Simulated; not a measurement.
# The MXene Zr₃C₂Br₂ as photoemission might map it

The MXene sheet Zr₃C₂Br₂, relaxed in the plane (a = 3.460 Å in the plane). On the left, the states along lines of the zone; on the right, cuts at fixed wave vector, each scaled to its own maximum. Calculated with the PBE functional (a plane-wave cutoff of 420 eV and 12 × 12 × 1 k-points). Zero is the Fermi level.

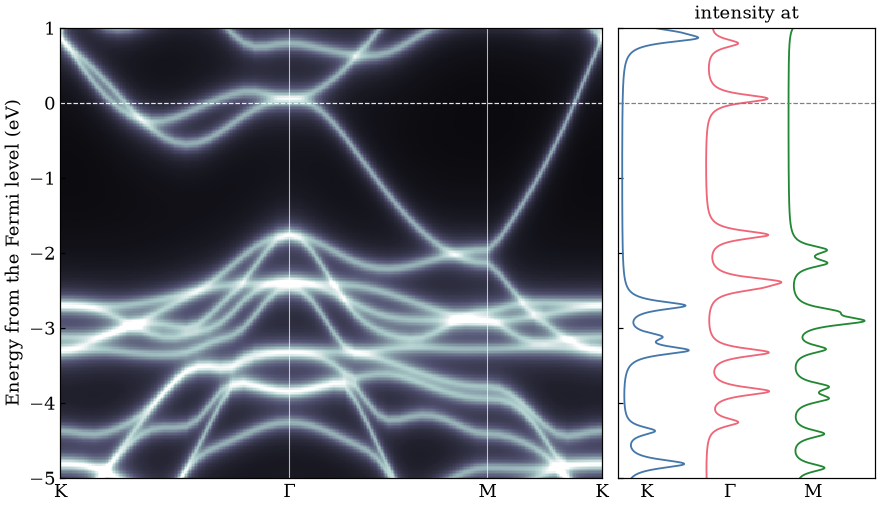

Bands cross the Fermi level on this path, so the sheet is a metal in this calculation. The curve at K has its uppermost filled peaks at −2.71 and −3.13 eV.

For this picture levels are drawn 140 meV wide (full width at half height), and joined by number between the computed points, so a crossing can look like a narrow gap; bright means much weight. No photoemission matrix elements are included. Photoemission itself sees only the part below zero. The run leaves spins out, which could split the bands at the Fermi level. Spin–orbit coupling is left out.

Run time: 10 s on 4 threads of Arm Neoverse V2, shared host (SCF, states at listed k-points, fields at the nuclei and DOS, PBE, Zr3C2Br2, 7 atoms, k-mesh 12×12×1, cutoff 420 eV).
